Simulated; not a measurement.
**Single-point calculation, with input and output: Ir$_{2}$P**

The run: single-point calculation of Ir$_{2}$P (Pnnm, 6 atoms in the cell). Method and program: DFT PBE, scalar-relativistic, plane waves, PAW, no spin polarisation.

The structure was made by swapping elements on the sites of another compound; it need not be a known phase. It belongs to a series of runs on one base structure; here: marcasite type (Pnnm, No. 58). Figures and captions count atoms from 1; the log counts them from 0 in places.

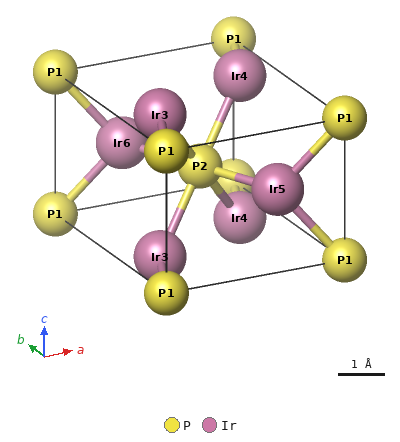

**Figure 1.** The structure as given in the input (ball-and-stick view of the cell of the calculation, seen at an oblique angle; atoms are numbered from 1 in the order of the input).

Key numbers:

- outcome: converged
- space group (tolerance 0.01 Å): Pnnm (58)
- electrons treated: 78
- free energy: −49249.2855 eV
- Fermi energy: 22.440 eV
- gap on the k-point mesh: none (metallic)
- pressure: 57.44 GPa
- largest force (length of the vector): 6.690 eV/Å
- hardware: 1 thread of Arm Neoverse V1, 24 GiB of memory available, shared host
- wall time: 7.5 s
- peak memory: 0.38 GiB

Spin–orbit coupling is left out, which matters for Ir. The cell is under a pressure of 57 GPa at this level, so it is not at its equilibrium volume.

Input:
```yaml
crystal:
  lattice:
    - [4.4345177382, 0.0, 0.0]
    - [0.0, 5.4122946772, 0.0]
    - [0.0, 0.0, 3.3787181903]
  atoms:
    - { symbol: P, position: [0.0, 0.0, 0.0] }
    - { symbol: P, position: [0.5, 0.5, 0.5] }
    - { symbol: Ir, position: [0.2004, 0.3787, 0.0] }
    - { symbol: Ir, position: [0.7996, 0.6213, 0.0] }
    - { symbol: Ir, position: [0.7004, 0.1213, 0.5] }
    - { symbol: Ir, position: [0.2996, 0.8787, 0.5] }
basis:
  ecutwfc: 420
kpoints:
  mp_grid: { grid: [4, 4, 6] }
hamiltonian:
  xc: pbe
scf:
  occupations: { method: gaussian, width: 0.1 }
  lower_state_search: "off"
output:
  forces: true
  stress: true
  eigenvalues: true
```

Launched with:
```bash
dft run input.yaml --threads 1 --pin off --max-ram 2560MiB --backend cpu --events-out ev --progress --plain --runs-dir out
```

The program's output:
```
Engine: dft, aarch64-unknown-linux-gnu
Pseudopotentials: kind: paw
Pseudopotential: P, paw, valence charge 5, recommended cutoff 420 eV (normal), P.paw
Pseudopotential: Ir, paw, valence charge 17, recommended cutoff 420 eV (normal), Ir.paw
Functional definition: PBE
  parameter kappa = 0.804
  parameter beta = 0.06672455060314922
  exchange = pbe_x(kappa = kappa, mu = beta*pi^2/3)
  correlation = pbe_c(beta = beta)
Crystal: 6 atoms, lattice volume = 81.092 Å³
Basis set: ecut = 420 eV, 1603 PW (Γ), exchange–correlation on 60×80×48 points (8 copies of the dense FFT grid, shifted against one another)
Bands: 47, of which v1, the nominal top of the filled ones, is band 39 counted from 1 (38 counted from 0)
Symmetry: 8 space group operations
Space group: Pnnm (ITA 58), of the structure as read, at distance tolerance 4.3e-5 Å
k-points: 36 of 96
Non-local potential: P, projectors of the file, l = 0: 2, l = 1: 2, l = 2: 2
Non-local potential: Ir, projectors of the file, l = 0: 3, l = 1: 2, l = 2: 2, l = 3: 1
PAW form: soft (Blöchl's): semilocal exchange-correlation on the pseudo side does not see the compensation charge
PAW one-centre angular grid: P, 110 points (default); XC on 64 Gauss nodes
PAW one-centre angular grid: Ir, 590 points (default); XC on 64 Gauss nodes
Initial density: superposition of atomic densities (neutral atoms: chi_scale 0, normalization atom), corrected by the library's trained network
Initial wavefunctions: pseudopotential atomic-orbital guess
Functional: x = pbe(κ = 0.804, μ = 0.2195149727645171), c = pbe(β = 0.06672455060314922)
SCF iter   1: F=—  HF=-49249.295585 eV  |F-HF|=—  |Δ(HF+E_count)|=         —  Δρ=8.77e-3  dr2=2.70e-2  ethr=1.77e-3  ⟨swp⟩=6.4  Hψ=6466  notcnv=0  defer=6
preconditioner: auto → Kerker (q_TF=auto, 2.711 Å⁻¹)  [metal: Δε(μ)=0.005 eV  Ē_g=8.376 eV  σ=0.100 eV  W_gap=0.03  n_scr=28 (ndim 8)  ℏωp=28.0 eV  f_vac=0.000  D(μ)=3.77/eV (n_scr^D=34)]
SCF iter   2: F=—  HF=-49249.288684 eV  |F-HF|=—  |Δ(HF+E_count)|=   6.90e-3  Δρ=4.64e-3  dr2=8.24e-3  ethr=3.46e-5  ⟨swp⟩=1.7  Hψ=2222  notcnv=0  defer=7
SCF iter   3: F=—  HF=-49249.285571 eV  |F-HF|=—  |Δ(HF+E_count)|=   3.11e-3  Δρ=6.00e-4  dr2=2.64e-4  ethr=1.06e-5  ⟨swp⟩=2.4  Hψ=2741  notcnv=0  defer=7
SCF iter   4: F=—  HF=-49249.285537 eV  |F-HF|=—  |Δ(HF+E_count)|=   3.42e-5  Δρ=1.65e-4  dr2=2.37e-5  ethr=3.39e-7  ⟨swp⟩=2.4  Hψ=2388  notcnv=0  defer=7
SCF iter   5: F=—  HF=-49249.285454 eV  |F-HF|=—  |Δ(HF+E_count)|=   8.26e-5  Δρ=4.73e-5  dr2=1.77e-6  ethr=3.04e-8  ⟨swp⟩=2.7  Hψ=2476  notcnv=0  defer=7
SCF iter   6: F=-49249.285454 eV  HF=-49249.285454 eV  |F-HF|=4.06e-9  |Δ(HF+E_count)|=   1.80e-7  Δρ=8.57e-6  dr2=5.69e-8  ethr=1.28e-10  ⟨swp⟩=7.7  Hψ=7729  notcnv=0
SCF 1 converged in 6 iterations: F = -49249.285454 eV  dr2 = 5.69e-8
  greatest PAW one-centre occupation: 1.001 electrons in one spin orbital (limit 2), on the Ir atom at site 3 (counted from 0), in its partial waves of l = 1
```

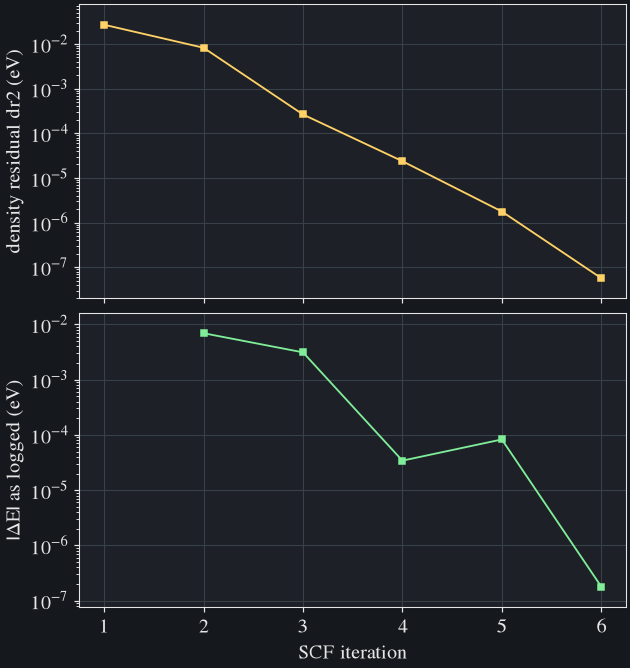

**Figure 2.** Convergence of the self-consistent field: density residual dr2 and size of the energy change against the SCF iteration. The residual falls at every step.

```
SCF converged after 6 iterations
Free energy (F): -49249.285454 eV
Harris-Foulkes:  -49249.285454 eV  (|F-HF|=4.06e-9)
Internal energy: -49249.266848 eV  (E = F + TS)
E sigma→0 (E₀):  -49249.276151 eV
Entropy (-TS):   -0.018606 eV (-3.101 meV/atom)
Fermi energy:    22.440241 eV
--- Per-component energies (eV) ---
  E_band       = -438.272075
  E_kinetic    = 2688.334159
  E_local      = -5609.556680  (includes V_loc(G=0)·N_el)
  E_nonlocal   = 367.621988
  E_hartree    = 2205.460859
  E_xc         = -1210.456901
  E_vxc        = -1342.672079  (∫ρ·V_xc dr)
  E_paw        = -38039.876774  (= ΣΔE_a)
  E_vpaw       = -952.918366  (= ΣTr[D̂ρ^β])
  E_aug_tail   = 0.000251  (compensation charges beyond the density's cutoff)
  E_ewald      = -9650.793751
  E_smearing   = -0.018606  (= −TS)
  E_closure    = 0.000000  (closes the sum)
  Σ components = -49249.285454   (vs F -49249.285454, Δ=0.00e0)
--- Forces (eV/Å), atoms counted from 1 ---
  atom   1  P      0.00000000     0.00000000     0.00000000
  atom   2  P      0.00000000     0.00000000     0.00000000
  atom   3  Ir     5.16382035    -4.25281374     0.00000000
  atom   4  Ir    -5.16382035     4.25281374     0.00000000
  atom   5  Ir     5.16382035     4.25281374     0.00000000
  atom   6  Ir    -5.16382035    -4.25281374     0.00000000
  max |Σ_I F_I| component: 8.88e-16 eV/Å
--- Stress (GPa, compression-positive) ---
       70.888785       0.000000       0.000000
        0.000000      58.641592       0.000000
        0.000000       0.000000      42.783415
  P = ⅓ Tr σ = 57.4379 GPa (574.379 kbar)
--- Band table (eV; the first three rows and the last of 36) ---
  k-point 0: bands = ["-70.3430", "-70.3340", "-70.1894", "-70.1869", "-28.1413", "-28.0613", "-27.4493", "-27.4022", "-27.3766", "-27.3008", "-27.2808", "-27.2221", "-27.0939", "-27.0768", "-26.6761", "-26.6649", "7.0508", "9.4189", "13.4954", "14.0272", "14.8063", "15.3491", "15.7671", "15.9762", "16.6176", "16.7031", "16.7221", "17.3347", "17.5833", "17.7084", "18.0969", "18.4257", "19.1469", "19.7129", "19.8040", "20.1364", "20.8354", "21.3621", "22.0967", "22.7722", "22.9022", "22.9351", "24.7304", "25.6339", "26.4697", "27.3750", "28.7338"]
  k-point 1: bands = ["-70.3422", "-70.3344", "-70.1891", "-70.1870", "-28.1350", "-28.0657", "-27.4450", "-27.4042", "-27.3719", "-27.3038", "-27.2882", "-27.2366", "-27.1017", "-27.0870", "-26.6756", "-26.6659", "7.3790", "9.4972", "13.8027", "14.3238", "14.3461", "15.2845", "15.4641", "16.0405", "16.1274", "16.3615", "16.9890", "17.2109", "17.5517", "18.0776", "18.2924", "18.3611", "19.1315", "19.2321", "19.9855", "21.1306", "21.2410", "21.2623", "21.7063", "22.3993", "23.2771", "23.5080", "25.2610", "26.0239", "26.8433", "26.9270", "27.1911"]
  k-point 2: bands = ["-70.3402", "-70.3357", "-70.1885", "-70.1872", "-28.1184", "-28.0785", "-27.4342", "-27.4107", "-27.3604", "-27.3115", "-27.3036", "-27.2654", "-27.1165", "-27.1082", "-26.6742", "-26.6685", "8.2218", "9.5408", "13.6781", "14.1441", "14.5742", "15.0415", "15.6436", "15.8619", "15.8778", "16.0165", "16.5557", "17.1019", "17.2401", "17.7499", "18.9380", "19.2943", "19.3600", "19.9025", "20.2430", "20.9266", "21.1990", "21.4293", "22.9950", "23.0464", "23.6467", "24.4186", "24.6460", "24.8972", "25.5958", "26.5161", "28.0839"]
  k-point 35: bands = ["-70.3345", "-70.3345", "-70.1910", "-70.1910", "-28.0850", "-28.0850", "-27.5057", "-27.5057", "-27.2899", "-27.2899", "-27.2506", "-27.2506", "-27.1276", "-27.1276", "-26.6838", "-26.6838", "9.1668", "9.1668", "13.9559", "13.9559", "14.3207", "14.3207", "15.7279", "15.7279", "16.3495", "16.3495", "16.3782", "16.3782", "18.6822", "18.6822", "19.2278", "19.2278", "20.1136", "20.1136", "20.9364", "20.9364", "21.1358", "21.1358", "22.1225", "22.1225", "22.4077", "22.4077", "24.1906", "24.1906", "26.0293", "26.0293", "28.1100"]
```

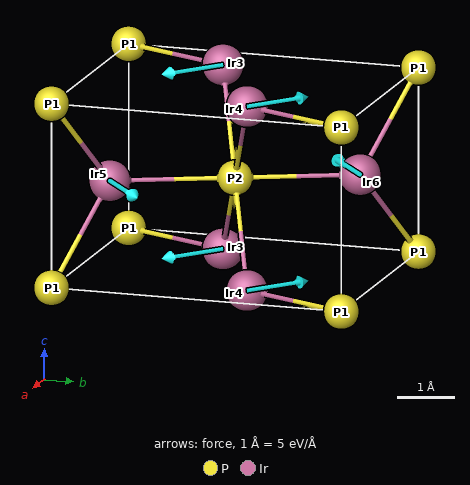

**Figure 3.** Forces on the atoms as teal arrows (ball-and-stick view of the cell of the calculation, seen slightly off an axis; atoms are numbered from 1 in the order of the input). The largest act on all 4 Ir atoms (6.69 eV/Å). The geometry is not a stationary point of this energy.

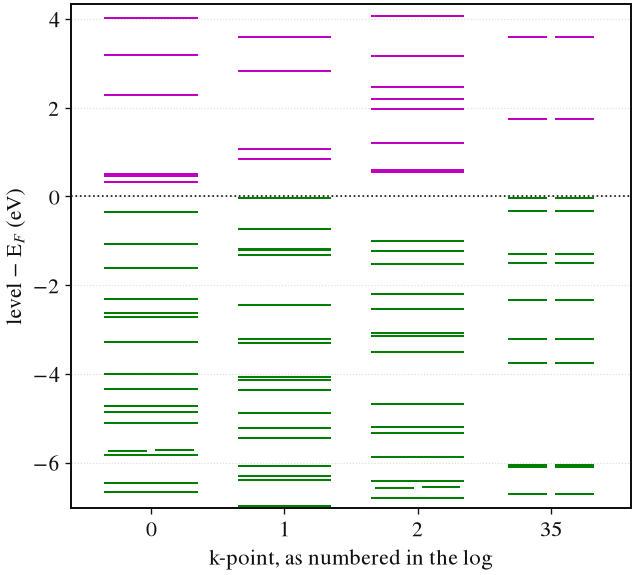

**Figure 4.** Kohn–Sham levels near the Fermi level (dotted) at the few k-points that the log prints; levels within 0.02 eV of each other stand side by side. The system is metallic on the full mesh.
